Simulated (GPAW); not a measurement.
# In2S2 monolayer: dipole along the normal against field, fitted and tested on a withheld row

System: In2S2 monolayer, 2 S and 2 In in the cell. Cell as run: a = 3.912, b = 3.912, c = 19.177 Å, angles 90.0, 90.0, 120.0°, 4 atoms. From the study “In2S2 monolayer in an electric field”.

Method: GPAW, PAW setups; layer in a repeated cell with vacuum, relaxation of atoms and in-plane cell; induced dipole against applied field (GPAW 26.7.0). Settings shared by all rows: cutoff 400 eV. The levels nearest the Fermi level on the mesh lie 1.69 eV apart, so the slab is gapped there: the smearing puts the Fermi level inside the gap, and from either face the ionisation energy is the work function plus 0.91 eV. Both are Kohn-Sham levels on the mesh, and semilocal gaps are too small, so the affinity tends to come out too large and the ionisation energy too small. The layer's cell and atoms come from the relaxation; spin-orbit coupling and temperature are left out.

The table, with one value held back:

| field (V/Å) | dipole along the normal (e·Å) |
| --- | --- |
| -0.2 | -0.0994 |
| -0.1 | -0.0497 |
| -0.05 | -0.0249 |
| 0 | -0.0004 |
| 0.05 | ? |
| 0.1 | 0.0497 |
| 0.2 | 0.0994 |
| 0.3 | 0.1492 |

Q: Fit the rows given and predict the dipole along the normal at field = 0.05 V/Å.

**Law.** In a weak field the induced dipole is proportional to the field, so the points should lie on a straight line whose intercept is the permanent dipole. In symbols, p = c0 + c1 F, with dipole along the normal in e·Å.

**Fit.** Least squares on 7 rows: the means are 0.0357143 for F and 0.0177 for the value; the sums about the means are Sxx = 0.183571 and Sxy = 0.09128. So c1 = Sxy/Sxx = 0.497245 and c0 = 0.0177 − c1 × 0.0357143 = -5.8755e-5.

| field (V/Å) | computed | fit | computed − fit |
| --- | --- | --- | --- |
| -0.2 | -0.0994 | -0.09951 | 0.00011 |
| -0.1 | -0.0497 | -0.04978 | 0.00008 |
| -0.05 | -0.0249 | -0.02492 | 0.00002 |
| 0 | -0.0004 | -0.00006 | -0.00034 |
| 0.1 | 0.0497 | 0.04967 | 0.00003 |
| 0.2 | 0.0994 | 0.09939 | 0.00001 |
| 0.3 | 0.1492 | 0.14911 | 0.00009 |

The slope, 0.497 e Å²/V, is the response of the cell; times 14.40 eV Å it is a polarisability volume α of 7.16 Å³. Over the cell's area of 13.25 Å², 4πα/A = 6.79 Å, which in a slab model is d (1 − 1/ε).

**Prediction.** At field = 0.05 V/Å the law predicts 0.02480 e·Å. The computed value is 0.0249 e·Å, 0.00010 above the prediction. The row lies between fitted rows, so this is an interpolation. The miss is smaller than the rms residual of the fit, 0.00014.

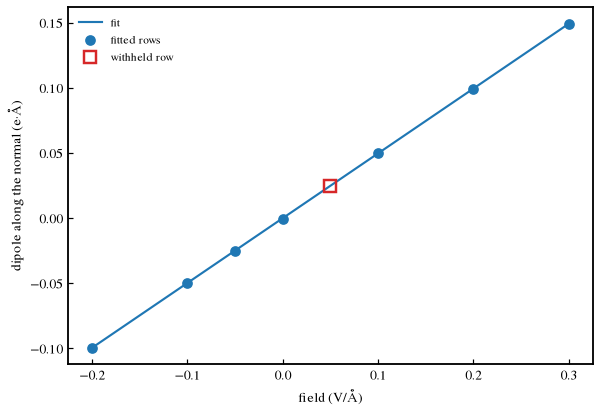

The rows, the fitted law and the withheld row.

Wall times in the study that this comes from, which may hold more runs than are used here (GPAW, whole script, PBE, InS, 4 atoms, k-mesh 9×9, cutoff 400 eV): 8 runs, 32 to 96 s each, on 1 thread of Arm Neoverse V1, shared host.

[Hosts, paths, dates, database ids (printed as entryN), source tags and the programs' standing remarks are cut or masked in the printed files.]
